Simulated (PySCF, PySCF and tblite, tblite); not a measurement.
# C₅H₁₀: conformers and averaged spectra

Which conformers does C₅H₁₀ (`C=CCCC`) populate, and what do their averaged NMR parameters look like?

Programs: PySCF 2.14.0 with density-fitted response routines of our own, and tblite 0.8.0. All values are computed, except where a source is named. Atoms count from 0 throughout.

## 1. The molecule as given

15 atoms, charge 0, multiplicity 1; geometry from: MMFF94s geometry.

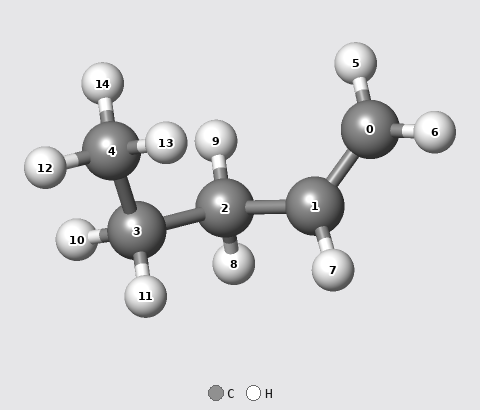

The starting geometry (carbon grey, hydrogen white), atoms numbered.

## 2. GFN2-xTB relaxation, conformer 1

Job settings and geometry (Å):

```
{"job": {"xc": "GFN2-xTB", "basis": "xTB", "kind": "relax"}, "charge": 0, "multiplicity": 1}
C     -2.191500     0.133100     0.579400
C     -1.292400     0.450200    -0.358900
C     -0.231100    -0.510600    -0.848400
C      1.185900     0.000500    -0.622200
C      1.559000     0.060800     0.867900
H     -2.239200    -0.846300     1.039800
H     -2.935900     0.869800     0.896600
H     -1.290600     1.446800    -0.782200
H     -0.386900    -0.639600    -1.929100
H     -0.366600    -1.499400    -0.393800
H      1.880600    -0.688400    -1.120500
H      1.318400     0.978200    -1.067600
H      2.602900     0.361700     0.978900
H      0.952600     0.794400     1.392900
H      1.430500    -0.903200     1.345300
```

Command:

```
> OMP_NUM_THREADS=1 python ens_run.py task.json out
```

This one command runs the whole study; its stages follow in the order run.

Output:

```text
step      E/eV     max force
  0    -429.09811    1.209
  1    -429.12272    0.750
  2    -429.13162    0.274
  3    -429.13509    0.148
  4    -429.13694    0.092
  5    -429.13788    0.103
  6    -429.13882    0.095
  7    -429.13940    0.069
  8    -429.13995    0.052
  9    -429.14036    0.049
 10    -429.14071    0.052
 11    -429.14105    0.051
 12    -429.14147    0.063
 13    -429.14199    0.069
 14    -429.14252    0.073
 15    -429.14296    0.061
 16    -429.14326    0.044
 17    -429.14350    0.045
 18    -429.14370    0.040
 19    -429.14390    0.033
 20    -429.14390    0.033
 21    -429.14399    0.030
 22    -429.14415    0.038
 23    -429.14420    0.034
 24    -429.14428    0.040
 25    -429.14447    0.032
 26    -429.14453    0.023
 27    -429.14462    0.018
 28    -429.14468    0.019
 29    -429.14475    0.021
 30    -429.14480    0.021
 31    -429.14486    0.026
 32    -429.14493    0.026
 33    -429.14503    0.028
 34    -429.14513    0.030
 35    -429.14522    0.028
 36    -429.14529    0.029
 37    -429.14538    0.024
 38    -429.14548    0.030
 39    -429.14556    0.024
 40    -429.14561    0.015
 41    -429.14563    0.012
 42    -429.14565    0.010
 43    -429.14566    0.010
 44    -429.14568    0.010
 45    -429.14569    0.009
 46    -429.14571    0.009
 47    -429.14573    0.013
 48    -429.14575    0.012
 49    -429.14576    0.008
 50    -429.14576    0.006
 51    -429.14577    0.006
 52    -429.14577    0.007
 53    -429.14578    0.005
 54    -429.14578    0.003
```

The energy fell by 0.048 eV, and the atoms moved 0.06 Å (root mean square).

**GFN2-xTB relaxation, conformer 2**

Job settings and geometry (Å):

```
{"job": {"xc": "GFN2-xTB", "basis": "xTB", "kind": "relax"}, "charge": 0, "multiplicity": 1}
C      2.602200     0.125500    -0.599500
C      1.521000    -0.566900    -0.204600
C      0.292000     0.041700     0.382700
C     -0.939000    -0.246700    -0.499100
C     -2.202500     0.356000     0.102500
H      2.617600     1.211200    -0.541200
H      3.467800    -0.371700    -1.005400
H      1.553400    -1.652100    -0.267000
H      0.407800     1.127200     0.487200
H      0.125200    -0.359300     1.391800
H     -0.787600     0.138700    -1.504000
H     -1.080500    -1.341300    -0.584100
H     -3.067500     0.132700    -0.531500
H     -2.399300    -0.041800     1.091600
H     -2.114800     1.454700     0.172400
```

Output:

```text
step      E/eV     max force
  0    -429.09828    1.444
  1    -429.11912    1.198
  2    -429.13266    0.188
  3    -429.13573    0.154
  4    -429.13818    0.080
  5    -429.13879    0.072
  6    -429.13957    0.061
  7    -429.13990    0.051
  8    -429.14011    0.030
  9    -429.14011    0.030
 10    -429.14017    0.026
 11    -429.14030    0.043
 12    -429.14037    0.039
 13    -429.14046    0.039
 14    -429.14056    0.030
 15    -429.14064    0.026
 16    -429.14074    0.028
 17    -429.14080    0.018
 18    -429.14083    0.013
 19    -429.14085    0.013
 20    -429.14087    0.014
 21    -429.14088    0.012
 22    -429.14089    0.008
 23    -429.14091    0.008
 24    -429.14092    0.010
 25    -429.14093    0.010
 26    -429.14094    0.007
 27    -429.14095    0.008
 28    -429.14095    0.008
 29    -429.14096    0.007
 30    -429.14097    0.006
 31    -429.14097    0.007
 32    -429.14098    0.008
 33    -429.14099    0.010
 34    -429.14100    0.009
 35    -429.14100    0.007
 36    -429.14101    0.007
 37    -429.14102    0.005
 38    -429.14102    0.004
```

The energy fell by 0.043 eV, and the atoms moved 0.02 Å (root mean square).

**GFN2-xTB relaxation, conformer 3**

Job settings and geometry (Å):

```
{"job": {"xc": "GFN2-xTB", "basis": "xTB", "kind": "relax"}, "charge": 0, "multiplicity": 1}
C     -2.408700     0.067100    -0.377900
C     -1.299000     0.263800     0.317200
C     -0.227000    -0.793500     0.524400
C      1.091100    -0.437400    -0.166800
C      1.792700     0.757600     0.460900
H     -2.635700    -0.874000    -0.872700
H     -3.150600     0.867100    -0.479100
H     -1.127300     1.226500     0.812300
H     -0.581000    -1.756000     0.129000
H     -0.082000    -0.935700     1.600900
H      1.755600    -1.313700    -0.078200
H      0.929200    -0.270800    -1.227100
H      1.949900     0.617700     1.536800
H      2.775000     0.903100    -0.021500
H      1.213500     1.686300     0.311500
```

Output:

```text
step      E/eV     max force
  0    -429.06659    0.735
  1    -429.09573    0.338
  2    -429.10448    0.203
  3    -429.10770    0.187
  4    -429.10934    0.090
  5    -429.11042    0.069
  6    -429.11106    0.059
  7    -429.11153    0.045
  8    -429.11177    0.030
  9    -429.11177    0.030
 10    -429.11185    0.027
 11    -429.11208    0.040
 12    -429.11218    0.061
 13    -429.11237    0.049
 14    -429.11257    0.039
 15    -429.11276    0.040
 16    -429.11301    0.038
 17    -429.11322    0.038
 18    -429.11333    0.024
 19    -429.11338    0.019
 20    -429.11342    0.021
 21    -429.11346    0.018
 22    -429.11349    0.014
 23    -429.11352    0.012
 24    -429.11354    0.014
 25    -429.11356    0.013
 26    -429.11358    0.012
 27    -429.11360    0.012
 28    -429.11362    0.009
 29    -429.11363    0.009
 30    -429.11364    0.008
 31    -429.11365    0.006
 32    -429.11366    0.006
 33    -429.11366    0.005
 34    -429.11367    0.004
 35    -429.11367    0.005
 36    -429.11367    0.004
```

Relaxing gained 0.047 eV and moved the atoms by 0.03 Å on average (rms).

## 3. GFN2-xTB relaxation, conformer 4

Job settings and geometry (Å):

```
{"job": {"xc": "GFN2-xTB", "basis": "xTB", "kind": "relax"}, "charge": 0, "multiplicity": 1}
C      2.315100     0.069100     0.778700
C      1.563200     0.773200    -0.103700
C      0.111300     0.598600    -0.391000
C     -0.637000    -0.481500     0.377500
C     -2.105700    -0.557000    -0.000500
H      1.889500    -0.725700     1.386400
H      3.363700     0.293900     0.900900
H      2.071300     1.557300    -0.660600
H      0.008000     0.398200    -1.467400
H     -0.391700     1.565300    -0.204600
H     -0.178300    -1.467700     0.195800
H     -0.571500    -0.298400     1.464800
H     -2.619100    -1.338700     0.570100
H     -2.604800     0.393600     0.194400
H     -2.218400    -0.772200    -1.071400
```

Output:

```text
step      E/eV     max force
  0    -429.03954    2.247
  1    -429.06933    1.791
  2    -429.09522    0.233
  3    -429.09804    0.154
  4    -429.10127    0.103
  5    -429.10208    0.101
  6    -429.10344    0.070
  7    -429.10404    0.066
  8    -429.10469    0.052
  9    -429.10498    0.043
 10    -429.10522    0.041
 11    -429.10544    0.045
 12    -429.10572    0.047
 13    -429.10600    0.040
 14    -429.10627    0.033
 15    -429.10627    0.033
 16    -429.10639    0.028
 17    -429.10658    0.030
 18    -429.10661    0.031
 19    -429.10667    0.028
 20    -429.10676    0.016
 21    -429.10679    0.016
 22    -429.10688    0.018
 23    -429.10695    0.021
 24    -429.10701    0.018
 25    -429.10706    0.019
 26    -429.10710    0.016
 27    -429.10715    0.016
 28    -429.10720    0.018
 29    -429.10725    0.017
 30    -429.10728    0.012
 31    -429.10730    0.009
 32    -429.10732    0.010
 33    -429.10733    0.012
 34    -429.10734    0.011
 35    -429.10735    0.009
 36    -429.10736    0.007
 37    -429.10736    0.006
 38    -429.10737    0.004
```

The energy fell by 0.068 eV, and the atoms moved 0.03 Å (root mean square).

GFN2-xTB relaxation, conformer 5:

Job settings and geometry (Å):

```
{"job": {"xc": "GFN2-xTB", "basis": "xTB", "kind": "relax"}, "charge": 0, "multiplicity": 1}
C      1.751100     0.975400    -0.559300
C      1.538600    -0.136500     0.139400
C      0.343000    -1.041500     0.141400
C     -0.929700    -0.539100    -0.587300
C     -1.637000     0.581100     0.165700
H      1.001800     1.370900    -1.253800
H      2.672000     1.536000    -0.464600
H      2.352400    -0.464200     0.813700
H      0.082000    -1.273900     1.180400
H      0.636100    -1.987700    -0.316400
H     -0.701900    -0.240100    -1.606500
H     -1.631500    -1.391800    -0.656600
H     -2.558500     0.860500    -0.361100
H     -1.908400     0.273300     1.168900
H     -1.014500     1.485700     0.234600
```

Output:

```text
step      E/eV     max force
  0    -429.02715    0.761
  1    -429.05392    0.382
  2    -429.05919    0.288
  3    -429.06394    0.167
  4    -429.06568    0.139
  5    -429.06762    0.099
  6    -429.06876    0.090
  7    -429.06978    0.070
  8    -429.07029    0.065
  9    -429.07067    0.061
 10    -429.07111    0.060
 11    -429.07177    0.080
 12    -429.07261    0.086
 13    -429.07344    0.073
 14    -429.07413    0.071
 15    -429.07467    0.059
 16    -429.07507    0.049
 17    -429.07535    0.041
 18    -429.07558    0.036
 19    -429.07558    0.036
 20    -429.07569    0.027
 21    -429.07594    0.023
 22    -429.07600    0.025
 23    -429.07619    0.029
 24    -429.07636    0.049
 25    -429.07650    0.030
 26    -429.07659    0.023
 27    -429.07665    0.022
 28    -429.07672    0.024
 29    -429.07679    0.025
 30    -429.07687    0.018
 31    -429.07695    0.025
 32    -429.07705    0.032
 33    -429.07717    0.033
 34    -429.07731    0.036
 35    -429.07747    0.035
 36    -429.07765    0.039
 37    -429.07784    0.040
 38    -429.07800    0.037
 39    -429.07811    0.027
 40    -429.07820    0.023
 41    -429.07827    0.022
 42    -429.07833    0.020
 43    -429.07837    0.014
 44    -429.07840    0.014
 45    -429.07843    0.014
 46    -429.07845    0.011
 47    -429.07848    0.011
 48    -429.07849    0.007
 49    -429.07849    0.007
 50    -429.07850    0.009
 51    -429.07851    0.009
 52    -429.07852    0.006
 53    -429.07853    0.006
 54    -429.07853    0.007
 55    -429.07854    0.007
 56    -429.07855    0.008
 57    -429.07856    0.007
 58    -429.07857    0.007
 59    -429.07857    0.006
 60    -429.07858    0.006
 61    -429.07858    0.005
 62    -429.07859    0.005
 63    -429.07859    0.005
 64    -429.07860    0.005
 65    -429.07860    0.006
 66    -429.07861    0.005
 67    -429.07861    0.004
```

The energy fell by 0.051 eV, and the atoms moved 0.07 Å (root mean square).

## 4. DFT optimisation, start 1: PBE0-D3(BJ)/def2-SVP

Job settings and geometry (Å):

```
{"job": {"kind": "geom", "xc": "PBE0", "basis": "def2-SVP", "d3": "d3bj", "grid": 1, "maxiter": 40}, "charge": 0, "multiplicity": 1}
C     -2.165931     0.149402     0.580002
C     -1.254730     0.440684    -0.328696
C     -0.238961    -0.520990    -0.856543
C      1.189949    -0.016811    -0.628647
C      1.527270     0.070071     0.854371
H     -2.240614    -0.835777     1.011374
H     -2.879155     0.876380     0.930463
H     -1.199681     1.439705    -0.743579
H     -0.399227    -0.647824    -1.931761
H     -0.364939    -1.493922    -0.377532
H      1.890830    -0.693820    -1.122348
H      1.300970     0.969231    -1.085840
H      2.541687     0.436012     0.995995
H      0.840779     0.745296     1.360244
H      1.447340    -0.909648     1.320585
```

Output:

```text
step      E/eV     max force
  0     -5337.54349   0.8174
  1     -5337.59587   0.1675
  2     -5337.59670   0.0164
```

Run time: 13 s. Hardware: 1 thread of Arm Neoverse V2, shared host; peak memory 0.46 GiB.

Gain 0.053 eV; displacement 0.04 Å root mean square.

## 5. DFT optimisation, start 2: PBE0-D3(BJ)/def2-SVP

Job settings and geometry (Å):

```
{"job": {"kind": "geom", "xc": "PBE0", "basis": "def2-SVP", "d3": "d3bj", "grid": 1, "maxiter": 40}, "charge": 0, "multiplicity": 1}
C      2.582372     0.120292    -0.598924
C      1.527470    -0.560824    -0.193851
C      0.290585     0.050469     0.381152
C     -0.934889    -0.254458    -0.486171
C     -2.204071     0.354431     0.096035
H      2.624297     1.194930    -0.524995
H      3.450475    -0.361009    -1.016451
H      1.509687    -1.639984    -0.281689
H      0.416543     1.131385     0.468658
H      0.121670    -0.354463     1.383550
H     -0.766801     0.141348    -1.490322
H     -1.055279    -1.336906    -0.571884
H     -3.060271     0.129814    -0.536030
H     -2.397573    -0.042579     1.090478
H     -2.108628     1.435543     0.172328
```

Output:

```text
step      E/eV     max force
  0     -5337.53598   0.8473
  1     -5337.58725   0.1922
  2     -5337.58814   0.0420
  3     -5337.58830   0.0224
```

Run time: 18 s. Hardware: 1 thread of Arm Neoverse V2, shared host; peak memory 0.47 GiB.

The energy fell by 0.052 eV, and the atoms moved 0.04 Å (root mean square).

## 6. DFT optimisation, start 3: PBE0-D3(BJ)/def2-SVP

Job settings and geometry (Å):

```
{"job": {"kind": "geom", "xc": "PBE0", "basis": "def2-SVP", "d3": "d3bj", "grid": 1, "maxiter": 40}, "charge": 0, "multiplicity": 1}
C     -2.388709     0.077211    -0.375304
C     -1.284775     0.252639     0.325865
C     -0.239256    -0.797448     0.528001
C      1.086390    -0.445880    -0.161413
C      1.779415     0.762010     0.457769
H     -2.614734    -0.864423    -0.849429
H     -3.116581     0.860488    -0.504549
H     -1.088091     1.207917     0.793885
H     -0.602055    -1.748634     0.132445
H     -0.054997    -0.921227     1.599112
H      1.750556    -1.310911    -0.092196
H      0.896976    -0.255703    -1.220240
H      1.930892     0.609449     1.524672
H      2.750665     0.918145    -0.006849
H      1.189889     1.664355     0.317945
```

Output:

```text
step      E/eV     max force
  0     -5337.51158   0.8287
  1     -5337.56235   0.2059
  2     -5337.56316   0.0509
  3     -5337.56387   0.0204
```

Wall time 17 s (1 thread of Arm Neoverse V2, shared host); peak memory 0.47 GiB.

Gain 0.052 eV; displacement 0.04 Å root mean square.

## 7. DFT optimisation, start 4: PBE0-D3(BJ)/def2-SVP

Job settings and geometry (Å):

```
{"job": {"kind": "geom", "xc": "PBE0", "basis": "def2-SVP", "d3": "d3bj", "grid": 1, "maxiter": 40}, "charge": 0, "multiplicity": 1}
C      2.268802     0.065185     0.772074
C      1.560627     0.765832    -0.093241
C      0.103392     0.608866    -0.399936
C     -0.750342     0.066062     0.741778
C     -2.212605    -0.052833     0.329021
H      1.844288    -0.723991     1.367700
H      3.318293     0.254751     0.922197
H      2.045293     1.548756    -0.665091
H      0.007406    -0.053275    -1.267338
H     -0.286445     1.585056    -0.708365
H     -0.377348    -0.916391     1.038050
H     -0.670451     0.732966     1.602594
H     -2.812725    -0.439896     1.149392
H     -2.609409     0.919459     0.043597
H     -2.317047    -0.726742    -0.519078
```

Output:

```text
step      E/eV     max force
  0     -5337.48650   0.8329
  1     -5337.55600   0.2498
  2     -5337.56473   0.4624
  3     -5337.55485   0.8503
  4     -5337.57371   0.1138
  5     -5337.58106   0.0807
  6     -5337.58454   0.2255
  7     -5337.58669   0.0721
  8     -5337.58798   0.0355
  9     -5337.58863   0.0572
 10     -5337.58870   0.0463
 11     -5337.58872   0.0097
```

Wall time 53 s (1 thread of Arm Neoverse V2, shared host); peak memory 0.48 GiB.

The energy fell by 0.102 eV, and the atoms moved 0.25 Å (root mean square).

## 8. DFT optimisation, start 5: PBE0-D3(BJ)/def2-SVP

Job settings and geometry (Å):

```
{"job": {"kind": "geom", "xc": "PBE0", "basis": "def2-SVP", "d3": "d3bj", "grid": 1, "maxiter": 40}, "charge": 0, "multiplicity": 1}
C      1.684352     0.960324    -0.582443
C      1.508010    -0.119242     0.155773
C      0.333486    -1.051366     0.142217
C     -0.915195    -0.547649    -0.579545
C     -1.598011     0.588571     0.172976
H      0.956993     1.308258    -1.295251
H      2.580848     1.552194    -0.503280
H      2.287695    -0.415908     0.848126
H      0.073090    -1.290831     1.177851
H      0.663139    -1.987805    -0.322305
H     -0.651125    -0.222900    -1.587078
H     -1.617220    -1.379277    -0.678908
H     -2.462295     0.947957    -0.381344
H     -1.935922     0.247258     1.149449
H     -0.912258     1.418405     0.322202
```

Output:

```text
step      E/eV     max force
  0     -5337.50506   0.8452
  1     -5337.55400   0.2021
  2     -5337.55303   0.1594
  3     -5337.55578   0.0526
  4     -5337.55570   0.0658
  5     -5337.55597   0.0062
```

It took 27 s on 1 thread of Arm Neoverse V2, shared host; peak memory 0.47 GiB.

Relaxing gained 0.051 eV and moved the atoms by 0.05 Å on average (rms).

## 9. Shieldings, conformer 1: PBE0/pcSseg-1

Job settings and geometry (Å):

```
{"job": {"xc": "PBE0", "basis": "pcSseg-1", "kind": "nmr", "pop": true}, "charge": 0, "multiplicity": 1}
C     -2.204006     0.145738     0.579068
C     -1.279332     0.435132    -0.337702
C     -0.239433    -0.506877    -0.856647
C      1.192843    -0.021983    -0.614300
C      1.562576     0.070751     0.857110
H     -2.267397    -0.850642     1.028513
H     -2.934018     0.888399     0.911834
H     -1.252014     1.450353    -0.756479
H     -0.388131    -0.637425    -1.943688
H     -0.379654    -1.501732    -0.399267
H      1.889201    -0.702463    -1.132179
H      1.324362     0.964574    -1.094301
H      2.595352     0.427122     0.991750
H      0.893720     0.759765     1.395605
H      1.481518    -0.912723     1.348769
```

Output:

```text
coarse grid: 11632 points
cycle   1  E = -196.1863858038  dE =  2.510e-01  |g| = 3.770e-01  |ddm| = 3.169e+00
cycle   2  E = -196.1816178304  dE =  4.768e-03  |g| = 4.118e-01  |ddm| = 6.738e-01
cycle   3  E = -196.2267335853  dE = -4.512e-02  |g| = 2.841e-02  |ddm| = 3.563e-01
cycle   4  E = -196.2268175298  dE = -8.394e-05  |g| = 2.040e-02  |ddm| = 3.851e-02
cycle   5  E = -196.2269126536  dE = -9.512e-05  |g| = 6.733e-03  |ddm| = 1.932e-02
cycle   6  E = -196.2269239576  dE = -1.130e-05  |g| = 1.427e-03  |ddm| = 6.121e-03
cycle   7  E = -196.2269244646  dE = -5.070e-07  |g| = 1.957e-04  |ddm| = 1.273e-03
final grid: 109760 points
cycle   8  E = -196.2574892035  dE = -2.650e-05  |g| = 7.367e-03  |ddm| = 2.162e-02
cycle   9  E = -196.2574847879  dE =  4.416e-06  |g| = 8.503e-03  |ddm| = 1.294e-02
cycle  10  E = -196.2575036395  dE = -1.885e-05  |g| = 8.262e-04  |ddm| = 7.091e-03
cycle  11  E = -196.2575037993  dE = -1.598e-07  |g| = 2.430e-04  |ddm| = 7.831e-04
cycle  12  E = -196.2575038138  dE = -1.447e-08  |g| = 5.885e-05  |ddm| = 2.162e-04
cycle  13  E = -196.2575038146  dE = -8.079e-10  |g| = 1.682e-05  |ddm| = 6.243e-05
converged SCF energy = -196.2575038146

GIAO shielding tensors (ppm)
atom      isotropic    diamagn.    paramagn.     s11        s22        s33       span
  0 C       60.156     254.301    -194.145    -55.827     83.252    153.042    208.868
  1 C       35.904     256.831    -220.927    -84.977     41.934    150.755    235.733
  2 C      144.973     247.249    -102.276    132.998    145.196    156.726     23.728
  3 C      160.414     247.345     -86.931    155.845    157.699    167.698     11.853
  4 C      170.149     247.564     -77.415    157.578    169.638    183.230     25.652
  5 H       25.909      31.141      -5.232     22.367     25.491     29.868      7.501
  6 H       25.943      28.928      -2.985     22.815     25.085     29.928      7.113
  7 H       25.448      31.610      -6.161     23.006     25.305     28.035      5.029
  8 H       28.848      30.032      -1.185     24.565     27.449     34.529      9.964
  9 H       29.559      32.088      -2.528     26.281     28.857     33.540      7.260
 10 H       29.852      30.225      -0.373     25.163     28.308     36.084     10.921
 11 H       30.034      31.035      -1.000     25.746     28.608     35.750     10.004
 12 H       30.288      28.564       1.724     25.878     27.574     37.411     11.532
 13 H       30.151      30.771      -0.620     25.577     29.960     34.918      9.341
 14 H       30.734      30.294       0.440     26.910     28.496     36.795      9.885
```

Wall time 13 s (1 thread of Arm Neoverse V2, shared host); peak memory 0.66 GiB.

Key values: HOMO -7.36 eV, LUMO 0.40 eV; dipole 0.38 D.

The fields below are evaluated on a grid from the run's orbitals.

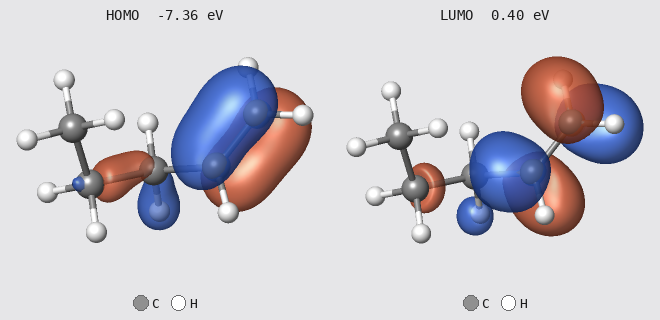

PBE0/pcSseg-1 orbitals near the gap, drawn at the value that encloses 70 % of each; the two colours are the two signs.

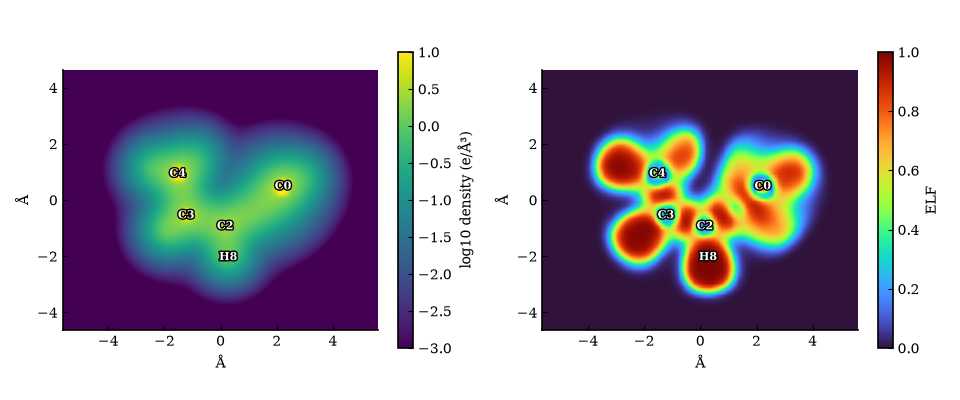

Density (left) and ELF (right) in a plane through or near 5 of the atoms.

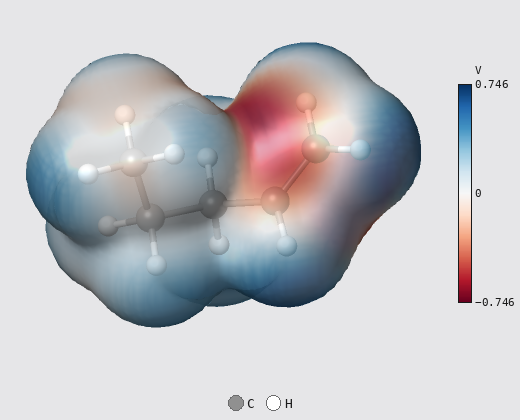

Electrostatic potential on the surface of density 0.002 e/bohr³; red is low, blue high. It runs from -0.75 V near C0 to 0.63 V near H7.

(Continued in part 2 of 4.)
